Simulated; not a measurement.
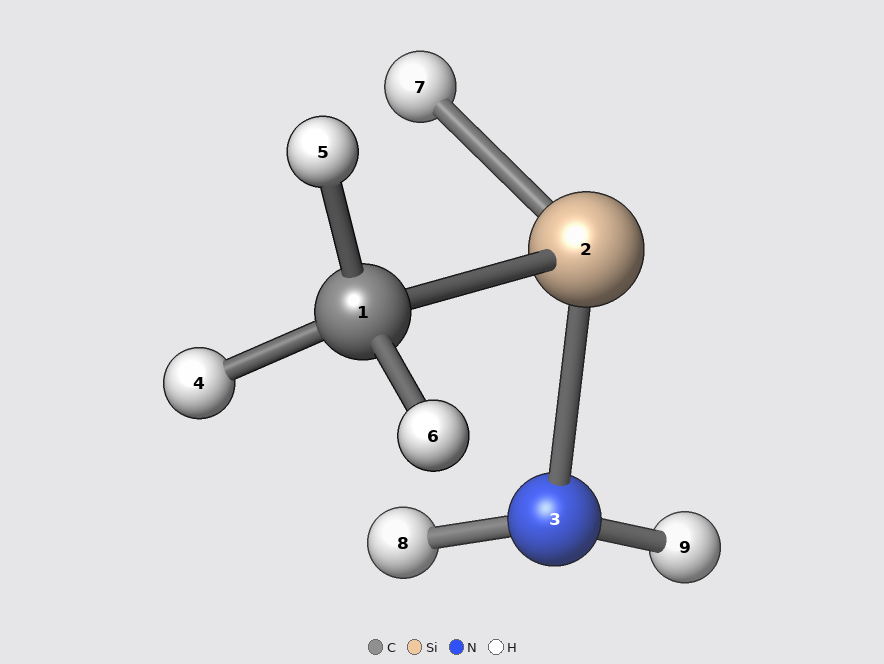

Atoms carry their numbers in the input. State: charge −1, singlet. Computed geometry: PBE0-D4/def2-TZVPD optimisation. No frequency run is at hand to confirm it as a minimum.

Give the bond lengths.

| bond | length (Å) | order |
| --- | --- | --- |
| C1–Si2 | 1.948 | single |
| C1–H4 | 1.100 | single |
| C1–H5 | 1.098 | single |
| C1–H6 | 1.096 | single |
| Si2–N3 | 1.824 | single |
| Si2–H7 | 1.563 | single |
| N3–H8 | 1.015 | single |
| N3–H9 | 1.010 | single |

The PBE0-D4/def2-TZVPD relaxation behind this (9 atoms in its input) took 62 s on 2 threads of Intel Xeon Platinum 8488C. The host was shared, and the program was a development build.
